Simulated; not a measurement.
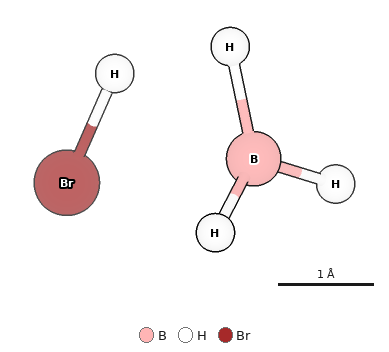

Figure 1. The input geometry (ball-and-stick view, seen at a tilt).

# BH4Br: molecular dynamics (part 1 of 5)

The run: molecular dynamics of BH4Br. Method and program: RKS PBE/def2-TZVP.

It belongs to a series of runs on one base structure; here: dynamics from the highest image of the converged band.

The program's output:
```
Engine: dft, x86_64-unknown-linux-gnu
Functional definition: PBE
  parameter kappa = 0.804
  parameter beta = 0.06672455060314922
  exchange = pbe_x(kappa = kappa, mu = beta*pi^2/3)
  correlation = pbe_c(beta = beta)
721 factors; their error is unknown
mean field evaluation 1: about -70769.6402 eV, gradient 4.0e1 eV
mean field evaluation 2: about -70761.5825 eV, gradient 6.0e1 eV
mean field evaluation 4: about -70774.8043 eV, gradient 4.1e0 eV
mean field evaluation 8: about -70774.8402 eV, gradient 2.9e-2 eV
mean field evaluation 16: about -70774.8108 eV, gradient 2.3e-5 eV
mean field -70774.81076249 eV, -2600.9263226318 hartree, gradient 2.3e-5 eV, S^2 0.000000; 0 other end points of the search recorded, 0 dependent functions left out
the calculation of the forces begins
reference -70774.81079899 eV, -2600.9263239732 hartree; 22, 22 occupied and 81, 81 virtual orbitals, 721 factors
md step     0: t =     0.00 fs  T =   100.0 K  F+E_penalty+E_count = -70774.81076249 eV  E_kin = 0.051704 eV  conserved = -70774.75905849 eV  (26 SCF iters)
these checks for a lower state are left out or cut short: starts, cluster_reference, orbital_swaps, neighbouring_geometries, increment
721 factors; their error is unknown
mean field -70774.81016070 eV, -2600.9263005164 hartree, gradient 1.2e-5 eV, S^2 0.000000; 0 other end points of the search recorded, 0 dependent functions left out
the calculation of the forces begins
reference -70774.81019722 eV, -2600.9263018586 hartree; 22, 22 occupied and 81, 81 virtual orbitals, 721 factors
md step     1: t =     0.50 fs  T =    98.8 K  F+E_penalty+E_count = -70774.81016070 eV  E_kin = 0.051108 eV  conserved = -70774.75905292 eV  (30 SCF iters)
[... from here on the SCF iterations and repeated set-up lines of each step are left out, up to the last step ...]
md step     2: t =     1.00 fs  T =    95.7 K  F+E_penalty+E_count = -70774.80854191 eV  E_kin = 0.049506 eV  conserved = -70774.75903613 eV  (30 SCF iters)
md step     3: t =     1.50 fs  T =    91.2 K  F+E_penalty+E_count = -70774.80617508 eV  E_kin = 0.047163 eV  conserved = -70774.75901211 eV  (30 SCF iters)
md step     4: t =     2.00 fs  T =    86.0 K  F+E_penalty+E_count = -70774.80344394 eV  E_kin = 0.044458 eV  conserved = -70774.75898592 eV  (30 SCF iters)
md step     5: t =     2.50 fs  T =    80.9 K  F+E_penalty+E_count = -70774.80076653 eV  E_kin = 0.041804 eV  conserved = -70774.75896274 eV  (30 SCF iters)
md step     6: t =     3.00 fs  T =    76.5 K  F+E_penalty+E_count = -70774.79851344 eV  E_kin = 0.039567 eV  conserved = -70774.75894679 eV  (30 SCF iters)
md step     7: t =     3.50 fs  T =    73.5 K  F+E_penalty+E_count = -70774.79693999 eV  E_kin = 0.037999 eV  conserved = -70774.75894080 eV  (30 SCF iters)
md step     8: t =     4.00 fs  T =    71.9 K  F+E_penalty+E_count = -70774.79614214 eV  E_kin = 0.037196 eV  conserved = -70774.75894566 eV  (29 SCF iters)
md step     9: t =     4.50 fs  T =    71.7 K  F+E_penalty+E_count = -70774.79604241 eV  E_kin = 0.037082 eV  conserved = -70774.75896028 eV  (30 SCF iters)
md step    10: t =     5.00 fs  T =    72.4 K  F+E_penalty+E_count = -70774.79640749 eV  E_kin = 0.037426 eV  conserved = -70774.75898183 eV  (30 SCF iters)
md step    11: t =     5.50 fs  T =    73.3 K  F+E_penalty+E_count = -70774.79689473 eV  E_kin = 0.037889 eV  conserved = -70774.75900596 eV  (30 SCF iters)
md step    12: t =     6.00 fs  T =    73.7 K  F+E_penalty+E_count = -70774.79712110 eV  E_kin = 0.038093 eV  conserved = -70774.75902765 eV  (30 SCF iters)
md step    13: t =     6.50 fs  T =    72.9 K  F+E_penalty+E_count = -70774.79674335 eV  E_kin = 0.037701 eV  conserved = -70774.75904206 eV  (30 SCF iters)
md step    14: t =     7.00 fs  T =    70.6 K  F+E_penalty+E_count = -70774.79553476 eV  E_kin = 0.036489 eV  conserved = -70774.75904557 eV  (30 SCF iters)
md step    15: t =     7.50 fs  T =    66.5 K  F+E_penalty+E_count = -70774.79344192 eV  E_kin = 0.034405 eV  conserved = -70774.75903672 eV  (30 SCF iters)
md step    16: t =     8.00 fs  T =    61.1 K  F+E_penalty+E_count = -70774.79060652 eV  E_kin = 0.031590 eV  conserved = -70774.75901690 eV  (30 SCF iters)
md step    17: t =     8.50 fs  T =    54.8 K  F+E_penalty+E_count = -70774.78734248 eV  E_kin = 0.028352 eV  conserved = -70774.75899027 eV  (27 SCF iters)
md step    18: t =     9.00 fs  T =    48.6 K  F+E_penalty+E_count = -70774.78406977 eV  E_kin = 0.025107 eV  conserved = -70774.75896290 eV  (30 SCF iters)
md step    19: t =     9.50 fs  T =    43.1 K  F+E_penalty+E_count = -70774.78121878 eV  E_kin = 0.022277 eV  conserved = -70774.75894132 eV  (30 SCF iters)
md step    20: t =    10.00 fs  T =    39.1 K  F+E_penalty+E_count = -70774.77912895 eV  E_kin = 0.020198 eV  conserved = -70774.75893050 eV  (30 SCF iters)
md step    21: t =    10.50 fs  T =    36.8 K  F+E_penalty+E_count = -70774.77797044 eV  E_kin = 0.019038 eV  conserved = -70774.75893263 eV  (30 SCF iters)
md step    22: t =    11.00 fs  T =    36.3 K  F+E_penalty+E_count = -70774.77771033 eV  E_kin = 0.018764 eV  conserved = -70774.75894642 eV  (30 SCF iters)
md step    23: t =    11.50 fs  T =    37.1 K  F+E_penalty+E_count = -70774.77813235 eV  E_kin = 0.019165 eV  conserved = -70774.75896767 eV  (30 SCF iters)
md step    24: t =    12.00 fs  T =    38.5 K  F+E_penalty+E_count = -70774.77890198 eV  E_kin = 0.019911 eV  conserved = -70774.75899065 eV  (30 SCF iters)
md step    25: t =    12.50 fs  T =    39.9 K  F+E_penalty+E_count = -70774.77965635 eV  E_kin = 0.020647 eV  conserved = -70774.75900962 eV  (30 SCF iters)
md step    26: t =    13.00 fs  T =    40.8 K  F+E_penalty+E_count = -70774.78009382 eV  E_kin = 0.021073 eV  conserved = -70774.75902040 eV  (30 SCF iters)
md step    27: t =    13.50 fs  T =    40.7 K  F+E_penalty+E_count = -70774.78004065 eV  E_kin = 0.021020 eV  conserved = -70774.75902110 eV  (30 SCF iters)
md step    28: t =    14.00 fs  T =    39.6 K  F+E_penalty+E_count = -70774.77948208 eV  E_kin = 0.020470 eV  conserved = -70774.75901223 eV  (30 SCF iters)
md step    29: t =    14.50 fs  T =    37.8 K  F+E_penalty+E_count = -70774.77855514 eV  E_kin = 0.019559 eV  conserved = -70774.75899630 eV  (29 SCF iters)
md step    30: t =    15.00 fs  T =    35.8 K  F+E_penalty+E_count = -70774.77750952 eV  E_kin = 0.018532 eV  conserved = -70774.75897708 eV  (30 SCF iters)
md step    31: t =    15.50 fs  T =    34.2 K  F+E_penalty+E_count = -70774.77664843 eV  E_kin = 0.017690 eV  conserved = -70774.75895871 eV  (30 SCF iters)
md step    32: t =    16.00 fs  T =    33.5 K  F+E_penalty+E_count = -70774.77626316 eV  E_kin = 0.017318 eV  conserved = -70774.75894484 eV  (30 SCF iters)
md step    33: t =    16.50 fs  T =    34.1 K  F+E_penalty+E_count = -70774.77657475 eV  E_kin = 0.017637 eV  conserved = -70774.75893808 eV  (30 SCF iters)
md step    34: t =    17.00 fs  T =    36.3 K  F+E_penalty+E_count = -70774.77769220 eV  E_kin = 0.018753 eV  conserved = -70774.75893951 eV  (30 SCF iters)
md step    35: t =    17.50 fs  T =    39.9 K  F+E_penalty+E_count = -70774.77959426 eV  E_kin = 0.020646 eV  conserved = -70774.75894871 eV  (30 SCF iters)
md step    36: t =    18.00 fs  T =    44.8 K  F+E_penalty+E_count = -70774.78213664 eV  E_kin = 0.023173 eV  conserved = -70774.75896371 eV  (27 SCF iters)
md step    37: t =    18.50 fs  T =    50.5 K  F+E_penalty+E_count = -70774.78508326 eV  E_kin = 0.026102 eV  conserved = -70774.75898138 eV  (30 SCF iters)
md step    38: t =    19.00 fs  T =    56.4 K  F+E_penalty+E_count = -70774.78815612 eV  E_kin = 0.029158 eV  conserved = -70774.75899800 eV  (30 SCF iters)
md step    39: t =    19.50 fs  T =    62.1 K  F+E_penalty+E_count = -70774.79109442 eV  E_kin = 0.032084 eV  conserved = -70774.75900993 eV  (30 SCF iters)
md step    40: t =    20.00 fs  T =    67.1 K  F+E_penalty+E_count = -70774.79371152 eV  E_kin = 0.034697 eV  conserved = -70774.75901450 eV  (30 SCF iters)
md step    41: t =    20.50 fs  T =    71.4 K  F+E_penalty+E_count = -70774.79593634 eV  E_kin = 0.036926 eV  conserved = -70774.75901073 eV  (30 SCF iters)
md step    42: t =    21.00 fs  T =    75.1 K  F+E_penalty+E_count = -70774.79782810 eV  E_kin = 0.038828 eV  conserved = -70774.75899973 eV  (30 SCF iters)
md step    43: t =    21.50 fs  T =    78.5 K  F+E_penalty+E_count = -70774.79955859 eV  E_kin = 0.040574 eV  conserved = -70774.75898451 eV  (30 SCF iters)
md step    44: t =    22.00 fs  T =    82.0 K  F+E_penalty+E_count = -70774.80136448 eV  E_kin = 0.042395 eV  conserved = -70774.75896931 eV  (29 SCF iters)
md step    45: t =    22.50 fs  T =    86.1 K  F+E_penalty+E_count = -70774.80348152 eV  E_kin = 0.044523 eV  conserved = -70774.75895835 eV  (29 SCF iters)
md step    46: t =    23.00 fs  T =    91.1 K  F+E_penalty+E_count = -70774.80607898 eV  E_kin = 0.047124 eV  conserved = -70774.75895466 eV  (29 SCF iters)
md step    47: t =    23.50 fs  T =    97.2 K  F+E_penalty+E_count = -70774.80921293 eV  E_kin = 0.050254 eV  conserved = -70774.75895914 eV  (29 SCF iters)
md step    48: t =    24.00 fs  T =   104.1 K  F+E_penalty+E_count = -70774.81281185 eV  E_kin = 0.053841 eV  conserved = -70774.75897058 eV  (29 SCF iters)
md step    49: t =    24.50 fs  T =   111.6 K  F+E_penalty+E_count = -70774.81669602 eV  E_kin = 0.057710 eV  conserved = -70774.75898599 eV  (29 SCF iters)
md step    50: t =    25.00 fs  T =   119.2 K  F+E_penalty+E_count = -70774.82062391 eV  E_kin = 0.061622 eV  conserved = -70774.75900172 eV  (29 SCF iters)
md step    51: t =    25.50 fs  T =   126.4 K  F+E_penalty+E_count = -70774.82435003 eV  E_kin = 0.065336 eV  conserved = -70774.75901434 eV  (29 SCF iters)
md step    52: t =    26.00 fs  T =   132.8 K  F+E_penalty+E_count = -70774.82767926 eV  E_kin = 0.068658 eV  conserved = -70774.75902142 eV  (29 SCF iters)
md step    53: t =    26.50 fs  T =   138.3 K  F+E_penalty+E_count = -70774.83050545 eV  E_kin = 0.071483 eV  conserved = -70774.75902201 eV  (29 SCF iters)
md step    54: t =    27.00 fs  T =   142.8 K  F+E_penalty+E_count = -70774.83282723 eV  E_kin = 0.073811 eV  conserved = -70774.75901657 eV  (29 SCF iters)
md step    55: t =    27.50 fs  T =   146.5 K  F+E_penalty+E_count = -70774.83474087 eV  E_kin = 0.075734 eV  conserved = -70774.75900676 eV  (27 SCF iters)
md step    56: t =    28.00 fs  T =   149.7 K  F+E_penalty+E_count = -70774.83641369 eV  E_kin = 0.077419 eV  conserved = -70774.75899494 eV  (29 SCF iters)
md step    57: t =    28.50 fs  T =   152.9 K  F+E_penalty+E_count = -70774.83804557 eV  E_kin = 0.079062 eV  conserved = -70774.75898380 eV  (29 SCF iters)
md step    58: t =    29.00 fs  T =   156.4 K  F+E_penalty+E_count = -70774.83982644 eV  E_kin = 0.080851 eV  conserved = -70774.75897562 eV  (29 SCF iters)
md step    59: t =    29.50 fs  T =   160.4 K  F+E_penalty+E_count = -70774.84189879 eV  E_kin = 0.082927 eV  conserved = -70774.75897201 eV  (29 SCF iters)
md step    60: t =    30.00 fs  T =   165.1 K  F+E_penalty+E_count = -70774.84433138 eV  E_kin = 0.085358 eV  conserved = -70774.75897359 eV  (29 SCF iters)
md step    61: t =    30.50 fs  T =   170.4 K  F+E_penalty+E_count = -70774.84710867 eV  E_kin = 0.088129 eV  conserved = -70774.75897994 eV  (29 SCF iters)
md step    62: t =    31.00 fs  T =   176.3 K  F+E_penalty+E_count = -70774.85013741 eV  E_kin = 0.091148 eV  conserved = -70774.75898965 eV  (29 SCF iters)
md step    63: t =    31.50 fs  T =   182.3 K  F+E_penalty+E_count = -70774.85326885 eV  E_kin = 0.094268 eV  conserved = -70774.75900051 eV  (29 SCF iters)
md step    64: t =    32.00 fs  T =   188.2 K  F+E_penalty+E_count = -70774.85633324 eV  E_kin = 0.097323 eV  conserved = -70774.75901003 eV  (29 SCF iters)
md step    65: t =    32.50 fs  T =   193.7 K  F+E_penalty+E_count = -70774.85917919 eV  E_kin = 0.100163 eV  conserved = -70774.75901587 eV  (29 SCF iters)
md step    66: t =    33.00 fs  T =   198.6 K  F+E_penalty+E_count = -70774.86171031 eV  E_kin = 0.102694 eV  conserved = -70774.75901651 eV  (29 SCF iters)
md step    67: t =    33.50 fs  T =   202.9 K  F+E_penalty+E_count = -70774.86390936 eV  E_kin = 0.104898 eV  conserved = -70774.75901160 eV  (29 SCF iters)
md step    68: t =    34.00 fs  T =   206.6 K  F+E_penalty+E_count = -70774.86584340 eV  E_kin = 0.106841 eV  conserved = -70774.75900225 eV  (29 SCF iters)
md step    69: t =    34.50 fs  T =   210.1 K  F+E_penalty+E_count = -70774.86764625 eV  E_kin = 0.108655 eV  conserved = -70774.75899083 eV  (29 SCF iters)
md step    70: t =    35.00 fs  T =   213.7 K  F+E_penalty+E_count = -70774.86948199 eV  E_kin = 0.110502 eV  conserved = -70774.75898035 eV  (29 SCF iters)
md step    71: t =    35.50 fs  T =   217.6 K  F+E_penalty+E_count = -70774.87149907 eV  E_kin = 0.112526 eV  conserved = -70774.75897354 eV  (29 SCF iters)
md step    72: t =    36.00 fs  T =   222.1 K  F+E_penalty+E_count = -70774.87378852 eV  E_kin = 0.114816 eV  conserved = -70774.75897206 eV  (29 SCF iters)
md step    73: t =    36.50 fs  T =   227.0 K  F+E_penalty+E_count = -70774.87635886 eV  E_kin = 0.117383 eV  conserved = -70774.75897612 eV  (29 SCF iters)
md step    74: t =    37.00 fs  T =   232.4 K  F+E_penalty+E_count = -70774.87913424 eV  E_kin = 0.120150 eV  conserved = -70774.75898445 eV  (27 SCF iters)
md step    75: t =    37.50 fs  T =   237.9 K  F+E_penalty+E_count = -70774.88197539 eV  E_kin = 0.122981 eV  conserved = -70774.75899482 eV  (29 SCF iters)
md step    76: t =    38.00 fs  T =   243.1 K  F+E_penalty+E_count = -70774.88471535 eV  E_kin = 0.125711 eV  conserved = -70774.75900478 eV  (28 SCF iters)
md step    77: t =    38.50 fs  T =   247.9 K  F+E_penalty+E_count = -70774.88719932 eV  E_kin = 0.128187 eV  conserved = -70774.75901223 eV  (29 SCF iters)
md step    78: t =    39.00 fs  T =   252.0 K  F+E_penalty+E_count = -70774.88931807 eV  E_kin = 0.130302 eV  conserved = -70774.75901594 eV  (29 SCF iters)
md step    79: t =    39.50 fs  T =   255.3 K  F+E_penalty+E_count = -70774.89102797 eV  E_kin = 0.132012 eV  conserved = -70774.75901569 eV  (29 SCF iters)
md step    80: t =    40.00 fs  T =   257.9 K  F+E_penalty+E_count = -70774.89235473 eV  E_kin = 0.133343 eV  conserved = -70774.75901213 eV  (29 SCF iters)
md step    81: t =    40.50 fs  T =   259.9 K  F+E_penalty+E_count = -70774.89338239 eV  E_kin = 0.134376 eV  conserved = -70774.75900654 eV  (29 SCF iters)
md step    82: t =    41.00 fs  T =   261.5 K  F+E_penalty+E_count = -70774.89423150 eV  E_kin = 0.135231 eV  conserved = -70774.75900047 eV  (29 SCF iters)
md step    83: t =    41.50 fs  T =   263.1 K  F+E_penalty+E_count = -70774.89503277 eV  E_kin = 0.136037 eV  conserved = -70774.75899544 eV  (29 SCF iters)
md step    84: t =    42.00 fs  T =   264.8 K  F+E_penalty+E_count = -70774.89590158 eV  E_kin = 0.136909 eV  conserved = -70774.75899255 eV  (29 SCF iters)
md step    85: t =    42.50 fs  T =   266.8 K  F+E_penalty+E_count = -70774.89691845 eV  E_kin = 0.137926 eV  conserved = -70774.75899234 eV  (29 SCF iters)
md step    86: t =    43.00 fs  T =   269.1 K  F+E_penalty+E_count = -70774.89811815 eV  E_kin = 0.139123 eV  conserved = -70774.75899480 eV  (29 SCF iters)
md step    87: t =    43.50 fs  T =   271.7 K  F+E_penalty+E_count = -70774.89948818 eV  E_kin = 0.140489 eV  conserved = -70774.75899949 eV  (29 SCF iters)
md step    88: t =    44.00 fs  T =   274.6 K  F+E_penalty+E_count = -70774.90097595 eV  E_kin = 0.141970 eV  conserved = -70774.75900545 eV  (29 SCF iters)
md step    89: t =    44.50 fs  T =   277.5 K  F+E_penalty+E_count = -70774.90250337 eV  E_kin = 0.143492 eV  conserved = -70774.75901139 eV  (28 SCF iters)
md step    90: t =    45.00 fs  T =   280.4 K  F+E_penalty+E_count = -70774.90398597 eV  E_kin = 0.144970 eV  conserved = -70774.75901605 eV  (28 SCF iters)
md step    91: t =    45.50 fs  T =   283.0 K  F+E_penalty+E_count = -70774.90535244 eV  E_kin = 0.146334 eV  conserved = -70774.75901843 eV  (29 SCF iters)
md step    92: t =    46.00 fs  T =   285.4 K  F+E_penalty+E_count = -70774.90656021 eV  E_kin = 0.147542 eV  conserved = -70774.75901802 eV  (28 SCF iters)
md step    93: t =    46.50 fs  T =   287.4 K  F+E_penalty+E_count = -70774.90760261 eV  E_kin = 0.148587 eV  conserved = -70774.75901517 eV  (28 SCF iters)
md step    94: t =    47.00 fs  T =   289.1 K  F+E_penalty+E_count = -70774.90850401 eV  E_kin = 0.149493 eV  conserved = -70774.75901095 eV  (29 SCF iters)
md step    95: t =    47.50 fs  T =   290.7 K  F+E_penalty+E_count = -70774.90930350 eV  E_kin = 0.150297 eV  conserved = -70774.75900695 eV  (29 SCF iters)
md step    96: t =    48.00 fs  T =   292.1 K  F+E_penalty+E_count = -70774.91003111 eV  E_kin = 0.151026 eV  conserved = -70774.75900480 eV  (29 SCF iters)
md step    97: t =    48.50 fs  T =   293.4 K  F+E_penalty+E_count = -70774.91068473 eV  E_kin = 0.151679 eV  conserved = -70774.75900550 eV  (29 SCF iters)
md step    98: t =    49.00 fs  T =   294.4 K  F+E_penalty+E_count = -70774.91121684 eV  E_kin = 0.152208 eV  conserved = -70774.75900898 eV  (29 SCF iters)
md step    99: t =    49.50 fs  T =   295.0 K  F+E_penalty+E_count = -70774.91153716 eV  E_kin = 0.152523 eV  conserved = -70774.75901423 eV  (29 SCF iters)
md step   100: t =    50.00 fs  T =   295.0 K  F+E_penalty+E_count = -70774.91153086 eV  E_kin = 0.152511 eV  conserved = -70774.75901957 eV  (29 SCF iters)
md step   101: t =    50.50 fs  T =   294.1 K  F+E_penalty+E_count = -70774.91108674 eV  E_kin = 0.152063 eV  conserved = -70774.75902330 eV  (29 SCF iters)
md step   102: t =    51.00 fs  T =   292.2 K  F+E_penalty+E_count = -70774.91012551 eV  E_kin = 0.151101 eV  conserved = -70774.75902425 eV  (29 SCF iters)
md step   103: t =    51.50 fs  T =   289.3 K  F+E_penalty+E_count = -70774.90861934 eV  E_kin = 0.149597 eV  conserved = -70774.75902217 eV  (29 SCF iters)
md step   104: t =    52.00 fs  T =   285.4 K  F+E_penalty+E_count = -70774.90659699 eV  E_kin = 0.147579 eV  conserved = -70774.75901767 eV  (28 SCF iters)
md step   105: t =    52.50 fs  T =   280.7 K  F+E_penalty+E_count = -70774.90413434 eV  E_kin = 0.145122 eV  conserved = -70774.75901196 eV  (28 SCF iters)
md step   106: t =    53.00 fs  T =   275.3 K  F+E_penalty+E_count = -70774.90133453 eV  E_kin = 0.142328 eV  conserved = -70774.75900644 eV  (29 SCF iters)
md step   107: t =    53.50 fs  T =   269.4 K  F+E_penalty+E_count = -70774.89830415 eV  E_kin = 0.139302 eV  conserved = -70774.75900229 eV  (29 SCF iters)
md step   108: t =    54.00 fs  T =   263.3 K  F+E_penalty+E_count = -70774.89513273 eV  E_kin = 0.136133 eV  conserved = -70774.75900020 eV  (29 SCF iters)
md step   109: t =    54.50 fs  T =   257.0 K  F+E_penalty+E_count = -70774.89188031 eV  E_kin = 0.132880 eV  conserved = -70774.75900012 eV  (28 SCF iters)
md step   110: t =    55.00 fs  T =   250.6 K  F+E_penalty+E_count = -70774.88857551 eV  E_kin = 0.129574 eV  conserved = -70774.75900156 eV  (29 SCF iters)
md step   111: t =    55.50 fs  T =   244.1 K  F+E_penalty+E_count = -70774.88522204 eV  E_kin = 0.126218 eV  conserved = -70774.75900354 eV  (29 SCF iters)
md step   112: t =    56.00 fs  T =   237.5 K  F+E_penalty+E_count = -70774.88181079 eV  E_kin = 0.122805 eV  conserved = -70774.75900534 eV  (29 SCF iters)
md step   113: t =    56.50 fs  T =   230.8 K  F+E_penalty+E_count = -70774.87833167 eV  E_kin = 0.119325 eV  conserved = -70774.75900632 eV  (27 SCF iters)
md step   114: t =    57.00 fs  T =   223.9 K  F+E_penalty+E_count = -70774.87478295 eV  E_kin = 0.115777 eV  conserved = -70774.75900622 eV  (28 SCF iters)
md step   115: t =    57.50 fs  T =   216.9 K  F+E_penalty+E_count = -70774.87117578 eV  E_kin = 0.112171 eV  conserved = -70774.75900497 eV  (29 SCF iters)
md step   116: t =    58.00 fs  T =   209.9 K  F+E_penalty+E_count = -70774.86753468 eV  E_kin = 0.108532 eV  conserved = -70774.75900281 eV  (29 SCF iters)
md step   117: t =    58.50 fs  T =   202.9 K  F+E_penalty+E_count = -70774.86389423 eV  E_kin = 0.104894 eV  conserved = -70774.75900011 eV  (29 SCF iters)
md step   118: t =    59.00 fs  T =   195.9 K  F+E_penalty+E_count = -70774.86029324 eV  E_kin = 0.101296 eV  conserved = -70774.75899737 eV  (28 SCF iters)
md step   119: t =    59.50 fs  T =   189.1 K  F+E_penalty+E_count = -70774.85676660 eV  E_kin = 0.097771 eV  conserved = -70774.75899531 eV  (29 SCF iters)
md step   120: t =    60.00 fs  T =   182.5 K  F+E_penalty+E_count = -70774.85333530 eV  E_kin = 0.094341 eV  conserved = -70774.75899457 eV  (29 SCF iters)
md step   121: t =    60.50 fs  T =   176.0 K  F+E_penalty+E_count = -70774.84999660 eV  E_kin = 0.091001 eV  conserved = -70774.75899558 eV  (29 SCF iters)
```

Timing: the PBE/def2-TZVP dynamics run behind this (6 atoms in its input) needed 4.3 min (wall time) on 2 threads of Intel Xeon Platinum 8259CL (Skylake/Cascade Lake), with a peak memory of 0.18 GiB. Launch command: `dft run input.yaml --threads 2 --pin off --max-ram 3072MiB --backend cpu --events-out ev --progress --plain --runs-dir out`. The host was shared with other jobs. The program was a development build.
